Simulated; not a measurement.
# Y2COS MXene monolayer in a perpendicular field

What dipole does a perpendicular field induce in the Y2COS MXene monolayer? A positive field points along +c.

Method: plane-wave DFT, PBEsol-D3(BJ), built-in PAW, in the first sound run; inputs show where later runs differ.

## Step 1: The starting structure

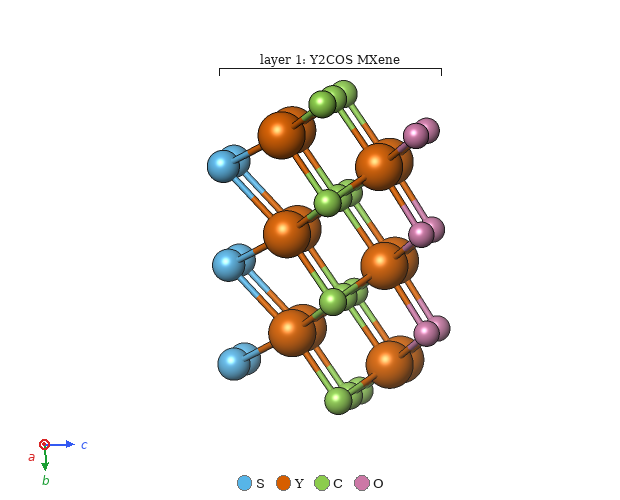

The cell as given, from the side, with the c axis across the page (sulfur blue, yttrium orange, carbon green, oxygen pink). 2×3×1 cells are drawn. Some periodic images of atoms are drawn too.

The cell holds 5 atoms: 1 S, 2 Y, 1 C and 1 O. Its edges and angles: a = 3.478 Å, b = 3.478 Å, c = 42.797 Å, α = 90.0°, β = 90.0°, γ = 120.0°. Vacuum lies along c.

Structure file:

```cif
data_structure
_symmetry_space_group_name_H-M 'P 1'
_symmetry_Int_Tables_number 1
_cell_length_a 3.4778
_cell_length_b 3.4778
_cell_length_c 42.7972
_cell_angle_alpha 90.000
_cell_angle_beta 90.000
_cell_angle_gamma 120.000
_cell_volume 448.28
loop_
_atom_site_label
_atom_site_type_symbol
_atom_site_fract_x
_atom_site_fract_y
_atom_site_fract_z
_atom_site_occupancy
S1 S 0.33333 0.66667 0.43110 1
Y2 Y 0.66667 0.33333 0.47535 1
C3 C 0.00000 0.00000 0.50741 1
Y4 Y 0.33333 0.66667 0.53948 1
O5 O 0.66667 0.33333 0.56890 1
```

## Step 2: Relaxation

The starting cell is a guess, so the in-plane lattice and the atoms are relaxed first, with the slab cut off from its images along the normal.

Contents of input.yaml:

```yaml
crystal:
  lattice:
    - [3.47776, 0.0, 0.0]
    - [-1.73888, 3.0118285083, 0.0]
    - [0.0, 0.0, 42.7972203109]
  atoms:
    - { symbol: S, position: [0.3333333333, 0.6666666667, 0.4311027648] }
    - { symbol: "Y", position: [0.6666666667, 0.3333333333, 0.4753503205] }
    - { symbol: C, position: [0.0, 0.0, 0.5074138852] }
    - { symbol: "Y", position: [0.3333333333, 0.6666666667, 0.5394774499] }
    - { symbol: O, position: [0.6666666667, 0.3333333333, 0.5688972352] }
  periodic: [true, true, false]
kpoints:
  mp_grid: { grid: [12, 12, 1] }
hamiltonian:
  xc: pbesol
  dispersion: d3bj
scf:
  occupations: { method: fermi_dirac, width: 0.05 }
  convergence: { dr2_threshold: 1.0e-09 }
relax:
  f_tol: 0.004
  max_steps: 90
  cell: {}
output:
  write_potential: true
  write_density: true
  volumetric_format: npy
```

Command:

```console
dft run input.yaml --threads 4 --pin off --max-ram 6144MiB --backend cpu --events-out ev --progress --plain --runs-dir out
```

Numbers of over 12 decimals in the logs are rounded to 6 here.

What it wrote:

```text
Warning: relax.cell: scf.convergence.dr2_threshold = 1e-9 eV is looser than the 1.97846156914e-10 eV advised for a relaxation that steers and ends on the stress (1e-10 eV for each atom of the cell: 5, times the square of relax.cell.stress_2d_tol = 0.05 N/m over 15.9 Å (the atoms' height at the walk's start and 5 Å past either face), 3.145e-2 GPa, over a crystal's default 0.05). What an SCF threshold leaves in a stress goes as its square root, and in the free energy as the threshold itself, and one threshold admits the most on a small cell: [figures from the program's tests cut] Set scf.convergence.dr2_threshold to 1.97846156914e-10 eV or tighter. [rest of the remark cut]
Engine: dft, x86_64-unknown-linux-gnu
Pseudopotentials: kind: paw
Pseudopotential: S, paw, valence charge 6, recommended cutoff 420 eV (normal), S.paw
Pseudopotential: Y, paw, valence charge 11, recommended cutoff 420 eV (normal), Y.paw
Pseudopotential: C, paw, valence charge 4, recommended cutoff 420 eV (normal), C.paw
Pseudopotential: O, paw, valence charge 6, recommended cutoff 420 eV (normal), O.paw
Functional definition: PBEsol
  exchange = pbesol_x
  correlation = pbesol_c
Crystal: 5 atoms, lattice volume = 448.276 Å³
Basis set: ecut = 420 eV, 8717 PW (Γ), exchange–correlation on 48×48×576 points (8 copies of the dense FFT grid, shifted against one another)
Bands: 24, of which v1, the nominal top of the filled ones, is band 19 counted from 1 (18 counted from 0)
Symmetry: 6 space group operations
Space group: P3m1 (ITA 156), of the structure as read, at distance tolerance 7.7e-5 Å
k-points: 19 of 144 (time reversal used)
Non-local potential: S, projectors of the file, l = 0: 2, l = 1: 2, l = 2: 2
Non-local potential: Y, projectors of the file, l = 0: 3, l = 1: 2, l = 2: 2, l = 3: 1
Non-local potential: C, projectors of the file, l = 0: 2, l = 1: 2, l = 2: 1
Non-local potential: O, projectors of the file, l = 0: 2, l = 1: 2, l = 2: 1
PAW form: soft (Blöchl's): semilocal exchange-correlation on the pseudo side does not see the compensation charge
PAW frozen core: S, regenerated for the run's functional, and the local potential with it (the file was generated under x = pbe(κ = 0.804, μ = 0.219515), c = pbe(β = 0.066725))
PAW frozen core: Y, regenerated for the run's functional, and the local potential with it (the file was generated under x = pbe(κ = 0.804, μ = 0.219515), c = pbe(β = 0.066725))
PAW frozen core: C, regenerated for the run's functional, and the local potential with it (the file was generated under x = pbe(κ = 0.804, μ = 0.219515), c = pbe(β = 0.066725))
PAW frozen core: O, regenerated for the run's functional, and the local potential with it (the file was generated under x = pbe(κ = 0.804, μ = 0.219515), c = pbe(β = 0.066725))
PAW one-centre angular grid: S, 110 points (default); XC on 64 Gauss nodes
PAW one-centre angular grid: Y, 590 points (default); XC on 64 Gauss nodes
PAW one-centre angular grid: C, 110 points (default); XC on 64 Gauss nodes
PAW one-centre angular grid: O, 110 points (default); XC on 64 Gauss nodes
Initial density: superposition of atomic densities (neutral atoms: chi_scale 0, normalization atom), corrected by the library's trained network
Initial wavefunctions: pseudopotential atomic-orbital guess
Functional: x = pbesol(κ = 0.804, μ = 0.123457), c = pbesol(β = 0.046)
SCF iter   1: F=—  HF=-9285.962934 eV  |F-HF|=—  |Δ(HF+E_count)|=         —  Δρ=1.42e-2  dr2=1.89e1  ethr=1.77e-3  ⟨swp⟩=11.9  Hψ=3542  notcnv=0
preconditioner: auto → LDOS  [metal: Δε(μ)=0.029 eV  Ē_g=13.594 eV  σ=0.050 eV  W_gap=0.14  n_scr=24 (ndim 8)  ℏωp=10.2 eV  f_vac=0.782  D(μ)=4.57/eV (n_scr^D=18)  β→1.0]
SCF iter   2: F=—  HF=-9285.684431 eV  |F-HF|=—  |Δ(HF+E_count)|=   2.79e-1  Δρ=1.01e-2  dr2=6.92e-1  ethr=1.77e-3  ⟨swp⟩=3.9  Hψ=983  notcnv=0
SCF iter   3: F=—  HF=-9285.589492 eV  |F-HF|=—  |Δ(HF+E_count)|=   9.49e-2  Δρ=3.89e-3  dr2=2.96e-1  ethr=1.77e-3  ⟨swp⟩=2.5  Hψ=677  notcnv=0
SCF iter   4: F=—  HF=-9285.577992 eV  |F-HF|=—  |Δ(HF+E_count)|=   1.15e-2  Δρ=1.31e-3  dr2=3.58e-2  ethr=7.79e-4  ⟨swp⟩=2.0  Hψ=728  notcnv=0
SCF iter   5: F=—  HF=-9285.576474 eV  |F-HF|=—  |Δ(HF+E_count)|=   1.52e-3  Δρ=2.77e-4  dr2=9.77e-4  ethr=9.42e-5  ⟨swp⟩=3.1  Hψ=922  notcnv=0
SCF iter   6: F=—  HF=-9285.576642 eV  |F-HF|=—  |Δ(HF+E_count)|=   1.67e-4  Δρ=1.09e-4  dr2=8.51e-5  ethr=2.57e-6  ⟨swp⟩=2.9  Hψ=927  notcnv=0
SCF iter   7: F=—  HF=-9285.576649 eV  |F-HF|=—  |Δ(HF+E_count)|=   7.49e-6  Δρ=3.45e-5  dr2=7.46e-6  ethr=2.24e-7  ⟨swp⟩=3.2  Hψ=942  notcnv=0
SCF iter   8: F=—  HF=-9285.576652 eV  |F-HF|=—  |Δ(HF+E_count)|=   3.17e-6  Δρ=9.86e-6  dr2=1.55e-6  ethr=1.96e-8  ⟨swp⟩=3.4  Hψ=1082  notcnv=0
SCF iter   9: F=—  HF=-9285.576800 eV  |F-HF|=—  |Δ(HF+E_count)|=   1.48e-4  Δρ=5.51e-6  dr2=4.24e-7  ethr=4.09e-9  ⟨swp⟩=2.3  Hψ=669  notcnv=0
SCF iter  10: F=—  HF=-9285.576800 eV  |F-HF|=—  |Δ(HF+E_count)|=   1.95e-7  Δρ=2.02e-6  dr2=4.73e-8  ethr=1.11e-9  ⟨swp⟩=2.3  Hψ=719  notcnv=0
SCF iter  11: F=—  HF=-9285.576800 eV  |F-HF|=—  |Δ(HF+E_count)|=   3.41e-8  Δρ=7.13e-7  dr2=6.96e-9  ethr=1.25e-10  ⟨swp⟩=2.7  Hψ=914  notcnv=0
SCF iter  12: F=-9285.576800 eV  HF=-9285.576800 eV  |F-HF|=1.17e-8  |Δ(HF+E_count)|=   3.96e-8  Δρ=2.59e-7  dr2=9.62e-10  ethr=2.63e-12  ⟨swp⟩=10.5  Hψ=4139  notcnv=0
SCF 1 converged in 12 iterations: F = -9285.576800 eV  dr2 = 9.62e-10
  greatest PAW one-centre occupation: 0.993 electrons in one spin orbital (limit 2), on the Y atom at site 3 (counted from 0), in its partial waves of l = 0
relax step   1: F+E_penalty+E_count = -9285.57680020 eV  Δ(F+E_penalty+E_count) = +0.000e0 eV  max|allowed force component| = 5.402e0 eV/Å  Δτ_max = 0.0000 Å  P = +1.263 N/m  Ω = 448.276 Å³  fix = [c, alpha, beta]  reactions: c +0.000 N/m  (12 SCF iters, accepted)
Crystal: 5 atoms, lattice volume = 449.701 Å³
Basis set: ecut = 420 eV, 8729 PW (Γ), exchange–correlation on 48×48×576 points (8 copies of the dense FFT grid, shifted against one another)
Initial density: handed on by an earlier stage of this run
Initial wavefunctions: those handed on with the density
SCF iter   1: F=—  HF=-9287.376440 eV  |F-HF|=—  |Δ(HF+E_count)|=         —  Δρ=2.05e-2  dr2=7.72e0  ethr=3.10e-3  ⟨swp⟩=18.4  Hψ=3539  notcnv=0
preconditioner: auto → LDOS  [metal: Δε(μ)=0.057 eV  Ē_g=13.992 eV  σ=0.050 eV  W_gap=0.26  n_scr=24 (ndim 8)  ℏωp=10.2 eV  f_vac=0.780  D(μ)=3.35/eV (n_scr^D=14)  β→1.0]
SCF iter   2: F=—  HF=-9287.051831 eV  |F-HF|=—  |Δ(HF+E_count)|=   3.25e-1  Δρ=1.36e-2  dr2=4.82e0  ethr=3.10e-3  ⟨swp⟩=4.4  Hψ=1118  notcnv=0
[...]
[... from here on, the SCF cycles and remarks between the steps are left out ...]
relax step   4: F+E_penalty+E_count = -9287.12611615 eV  Δ(F+E_penalty+E_count) = -4.482e-2 eV  max|allowed force component| = 1.444e-1 eV/Å  Δτ_max = 0.0364 Å  P = +0.367 N/m  Ω = 467.551 Å³  energy of the carried Pulay correction = -4.656e-3 eV  fix = [c, alpha, beta]  reactions: c +0.000 N/m  (11 SCF iters, accepted)
relax step   5: F+E_penalty+E_count = -9287.12700416 eV  Δ(F+E_penalty+E_count) = -8.880e-4 eV  max|allowed force component| = 7.942e-2 eV/Å  Δτ_max = 0.0053 Å  P = +0.169 N/m  Ω = 468.792 Å³  energy of the carried Pulay correction = -4.949e-3 eV  fix = [c, alpha, beta]  reactions: c +0.000 N/m  (10 SCF iters, accepted)
relax step   6: F+E_penalty+E_count = -9287.12728009 eV  Δ(F+E_penalty+E_count) = -2.759e-4 eV  max|allowed force component| = 1.477e-2 eV/Å  Δτ_max = 0.0049 Å  P = -0.030 N/m  Ω = 470.074 Å³  energy of the carried Pulay correction = -5.251e-3 eV  fix = [c, alpha, beta]  reactions: c -0.000 N/m  (10 SCF iters, accepted)
relax step   7: F+E_penalty+E_count = -9287.12733950 eV  Δ(F+E_penalty+E_count) = -5.941e-5 eV  max|allowed force component| = 7.006e-3 eV/Å  Δτ_max = 0.0011 Å  P = +0.009 N/m  Ω = 469.900 Å³  energy of the carried Pulay correction = -5.210e-3 eV  fix = [c, alpha, beta]  reactions: c +0.000 N/m  (7 SCF iters, accepted)
relax step   8: F+E_penalty+E_count = -9287.12738048 eV  Δ(F+E_penalty+E_count) = -4.098e-5 eV  max|allowed force component| = 6.961e-3 eV/Å  Δτ_max = 0.0034 Å  P = -0.004 N/m  Ω = 469.729 Å³  energy of the carried Pulay correction = -5.170e-3 eV  fix = [c, alpha, beta]  reactions: c -0.000 N/m  (8 SCF iters, accepted)
relax step   9: F+E_penalty+E_count = -9287.12737195 eV  Δ(F+E_penalty+E_count) = +8.528e-6 eV  max|allowed force component| = 2.320e-4 eV/Å  Δτ_max = 0.0015 Å  P = +0.002 N/m  Ω = 469.800 Å³  energy of the carried Pulay correction = -5.187e-3 eV  fix = [c, alpha, beta]  reactions: c +0.000 N/m  (8 SCF iters, accepted)
relax step  10: F+E_penalty+E_count = -9287.13418771 eV  Δ(F+E_penalty+E_count) = -6.816e-3 eV  max|allowed force component| = 3.202e-4 eV/Å  Δτ_max = 0.0000 Å  P = +0.116 N/m  Ω = 469.800 Å³  fix = [c, alpha, beta]  reactions: c +0.000 N/m  stress off target by 1.16e-1 N/m on what of the cell is left free  SCF on the basis re-selected at this cell (its energy is not comparable with the rows above)  (6 SCF iters)
relax step  11: F+E_penalty+E_count = -9287.13408746 eV  Δ(F+E_penalty+E_count) = +1.003e-4 eV  max|allowed force component| = 2.573e-3 eV/Å  Δτ_max = 0.0027 Å  P = -0.002 N/m  Ω = 470.500 Å³  energy of the carried Pulay correction = -1.617e-4 eV  fix = [c, alpha, beta]  reactions: c -0.000 N/m  (8 SCF iters, accepted)
iter 1 solved again at ethr=3.36e-7 eV; its pass at ethr=3.10e-3 eV (dr2=1.28e-4 eV) is discarded
SCF iter   1: F=—  HF=-9287.133971 eV  |F-HF|=—  |Δ(HF+E_count)|=         —  Δρ=8.26e-6  dr2=3.00e-8  ethr=3.36e-7  ⟨swp⟩=5.3  Hψ=5345  notcnv=0
eigensolver tolerance schedule: the retry pair's looser diagonalisation over-reported the residual by 4258.61 of it (diagonalisation noise at 0.86 of the residual, at the tolerance the schedule requests for it); recorded, not acted on — ethr = c·dr2/N_el stays at c = 1.0e-1
preconditioner: auto → LDOS  [metal: Δε(μ)=0.036 eV  Ē_g=13.932 eV  σ=0.050 eV  W_gap=0.17  n_scr=24 (ndim 8)  ℏωp=10.0 eV  f_vac=0.788  D(μ)=4.37/eV (n_scr^D=16)  β→1.0]
SCF iter   2: F=—  HF=-9287.134220 eV  |F-HF|=—  |Δ(HF+E_count)|=   2.49e-4  Δρ=3.20e-6  dr2=3.40e-8  ethr=7.90e-11  ⟨swp⟩=5.6  Hψ=1817  notcnv=0
SCF iter   3: F=-9287.134220 eV  HF=-9287.134220 eV  |F-HF|=1.66e-8  |Δ(HF+E_count)|=   2.09e-8  Δρ=4.89e-7  dr2=9.01e-10  ethr=2.63e-12  ⟨swp⟩=17.6  Hψ=5005  notcnv=0
SCF 12 converged in 3 iterations: F = -9287.134220 eV  dr2 = 9.01e-10
relax step  12: F+E_penalty+E_count = -9287.13422012 eV  Δ(F+E_penalty+E_count) = -1.327e-4 eV  max|allowed force component| = 2.575e-3 eV/Å  Δτ_max = 0.0000 Å  P = -0.001 N/m  Ω = 470.500 Å³  fix = [c, alpha, beta]  reactions: c -0.000 N/m  stress off target by 6.03e-4 N/m on what of the cell is left free  SCF on the basis re-selected at this cell (its energy is not comparable with the rows above)  (3 SCF iters)
basis re-selected at this cell: Δ(F+E_penalty+E_count) = -1.327e-4 eV, ΔP = +0.001 N/m vs the last step (what re-selecting the basis moved, of the pressure what is left beyond the Pulay correction that the steps carried, after the strain that the cell walked since its last selection, with what the two solves' SCF thresholds leave and, on support functions, any second-order correction that the steps lacked; it is no m [...]
WARN: The output density's exchange-correlation potential varies sharply where the density is thin. Do not read a vacuum level from v_tot or v_xc, or from such a field of the output density. On a cell that repeats whose density bears no net charge and no dipole along the vacuum's axis use v_es (v_loc + v_h of the components); under efield.dipole_correction with no amplitude use v_es + v_field, which holds any externa [...]
SCF converged after 3 iterations
Free energy (F): -9287.134220 eV
Harris-Foulkes:  -9287.134220 eV  (|F-HF|=1.66e-8)
Internal energy: -9287.099041 eV  (E = F + TS)
E sigma→0 (E₀):  -9287.116631 eV
Entropy (-TS):   -0.035179 eV (-7.036 meV/atom)
Fermi energy:    -6.043182 eV
--- Per-component energies (eV) ---
  E_band       = -738.547858
  E_kinetic    = 979.431406
  E_local      = -101379.376076  (includes V_loc(G=0)·N_el)
  E_nonlocal   = 207.259626
  E_hartree    = 50123.835108
  E_xc         = -561.400551
  E_vxc        = -638.164249  (∫ρ·V_xc dr)
  E_paw        = -6377.703286  (= ΣΔE_a)
  E_vpaw       = -155.370965  (= ΣTr[D̂ρ^β])
  E_aug_tail   = 0.002442  (compensation charges beyond the density's cutoff)
  E_ewald      = 47721.353899
  E_disp       = -0.917493  (pairwise vdW)
  E_core_change = 0.415883  (= ΣΔE_core)
  E_smearing   = -0.035179  (= −TS)
  E_closure    = -0.000000  (closes the sum)
  Σ components = -9287.134220   (vs F -9287.134220, Δ=0.00e0)
--- Forces (eV/Å), atoms counted from 1 ---
  atom   1  S      0.00000000     0.00000000     0.00090694
  atom   2  Y      0.00000000     0.00000000    -0.00098372
  atom   3  C      0.00000000     0.00000000    -0.00000881
  atom   4  Y     -0.00000000     0.00000000     0.00257150
  atom   5  O     -0.00000000     0.00000000    -0.00250150
  max |Σ_I F_I| component: 1.56e-5 eV/Å
--- 2D stress c σ (N/m, compression-positive) ---
       -0.000603       0.000000       0.000000
       -0.000000      -0.000603       0.000000
        0.000000       0.000000      -0.000000
  P = ½ c Tr σ = -0.0006 N/m
--- Band table (eV; the first three rows and the last of 19) ---
  k-point 0: bands = [... 15 lower, -6.8344, -6.8344, -6.1312, -5.0793, -5.0793, -2.1848, -1.8394, -1.8394, ... 1 higher]
  k-point 1: bands = [... 15 lower, -7.0970, -6.8151, -5.9104, -5.4690, -5.2118, -2.2060, -1.8536, -1.6607, ... 1 higher]
  k-point 2: bands = [... 15 lower, -7.3739, -6.7854, -6.3421, -5.7008, -5.4854, -2.5474, -1.5941, -1.4559, ... 1 higher]
  k-point 18: bands = [... 15 lower, -7.8799, -7.5148, -7.2251, -6.7620, -6.3946, -2.0954, -1.0606, -0.9529, ... 1 higher]
  the weakly bound empty levels are not read free of the cell's end (no_gap_told)
--- Relaxed structure (10 steps of the walk, 10 accepted, 2 SCFs on fresh bases) ---
  F+E_penalty+E_count = -9287.13422012 eV   max|allowed force component| = 2.575e-3 eV/Å   (the final SCF, on the basis selected at the relaxed cell)
  cell:  # Å, volume = 470.5004 Å³
    - [3.562927, 0, 0]
    - [-1.781463, 3.085585, 0]
    - [0, 0, 42.7972203109]
  atoms:
    - { symbol: S, position: [0.333333, 0.666667, 0.435227] }
    - { symbol: Y, position: [0.666667, 0.333333, 0.473489] }
    - { symbol: C, position: [-2.2302194084637464e-18, 0, 0.504965] }
    - { symbol: Y, position: [0.333333, 0.666667, 0.546187] }
    - { symbol: O, position: [0.666667, 0.333333, 0.562374] }
```

Wall time 51 s (4 threads of Intel Xeon Platinum 8488C (Sapphire Rapids), shared host); peak memory 0.89 GiB.

The steps of the relaxation:

| step | energy less that of the first step (eV) | largest force component (eV/Å) | volume (Å³) |
| --- | --- | --- | --- |
| 1 | 0.0000 | 5.4016 | 448.28 |
| 2 | -1.2357 | 2.4076 | 449.70 |
| 3 | -1.5045 | 0.6769 | 457.71 |
| 4 | -1.5493 | 0.1444 | 467.55 |
| 5 | -1.5502 | 0.0794 | 468.79 |
| 6 | -1.5505 | 0.0148 | 470.07 |
| 7 | -1.5505 | 0.0070 | 469.90 |
| 8 | -1.5506 | 0.0070 | 469.73 |
| 9 | -1.5506 | 0.0002 | 469.80 |
| 10* | -1.5574 | 0.0003 | 469.80 |
| 11 | -1.5573 | 0.0026 | 470.50 |
| 12* | -1.5574 | 0.0026 | 470.50 |

Relaxation steps marked * repeat the geometry before them on a plane-wave basis chosen anew for their cell, so energy and pressure can jump there.

The run keeps the 6 symmetry operations that it works with, so distortions that break them were not tested.

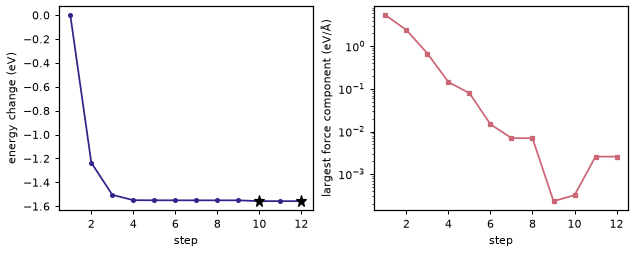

Energy and largest force along the relaxation. Stars mark steps on a basis chosen anew.

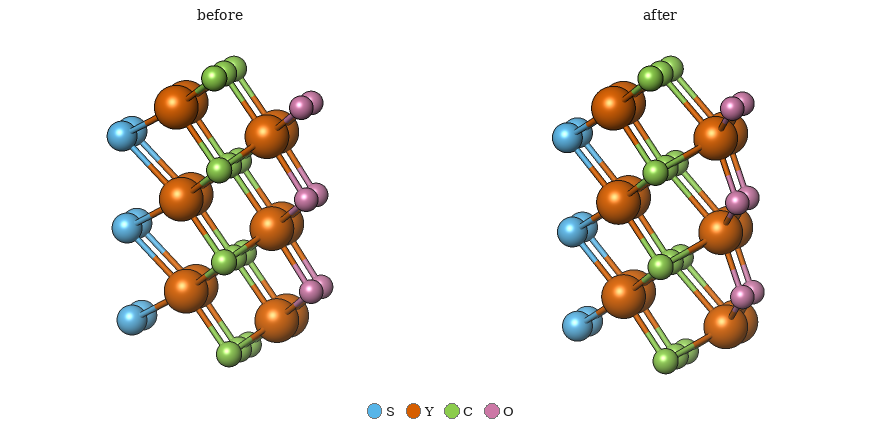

The structure before and after the relaxation, drawn at the same scale.

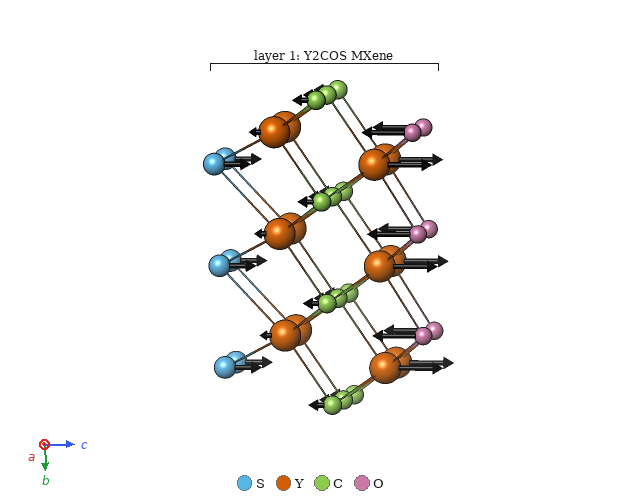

Displacements in the relaxation, exaggerated, measured against the changing cell; the longest in the cell stands for 0.29 Å. 2×3×1 cells are drawn. Some periodic images of atoms are drawn too.

| cell as run | before | after | change |
| --- | --- | --- | --- |
| a (Å) | 3.478 | 3.563 | +2.4 % |
| b (Å) | 3.478 | 3.563 | +2.4 % |

The atoms that moved most (Å, along periodic axes as changes of fractional coordinates times the final cell, across vacuum about the mean position):

| atom | dx | dy | dz | length |
| --- | --- | --- | --- | --- |
| Y4 | 0.000 | 0.000 | 0.287 | 0.287 |
| O5 | 0.000 | 0.000 | -0.279 | 0.279 |
| S1 | 0.000 | 0.000 | 0.177 | 0.177 |
| C3 | 0.000 | 0.000 | -0.105 | 0.105 |
| Y2 | 0.000 | 0.000 | -0.080 | 0.080 |

Final coordinates:

```xyz
5
Lattice="3.5629 0.0000 0.0000 -1.7815 3.0856 0.0000 0.0000 0.0000 42.7972" Properties=species:S:1:pos:R:3
S     0.0000    2.0571   18.6265
Y     1.7815    1.0285   20.2640
C     0.0000    0.0000   21.6111
Y     0.0000    2.0571   23.3753
O     1.7815    1.0285   24.0680
```

This step gave:

```
energy at zero smearing : -9287.1166 eV
```

The lattice constant a goes from 3.478 to 3.563 Å.

[end of part 1 of 4]

[Logs are printed without paths, hosts, clocks, repeated set-up lines and the standing remarks that a program may print on its own settings, such as how far it seeks lower states.]

[Hosts, paths, dates, database ids (printed as entryN), source tags and the programs' standing remarks are cut or masked in the printed files.]

[Maps of the electrostatic potential energy from the program leave out the sawtooth potential of an applied field or a dipole correction, so their vacuum need not be flat; planar profiles and work functions include it.]
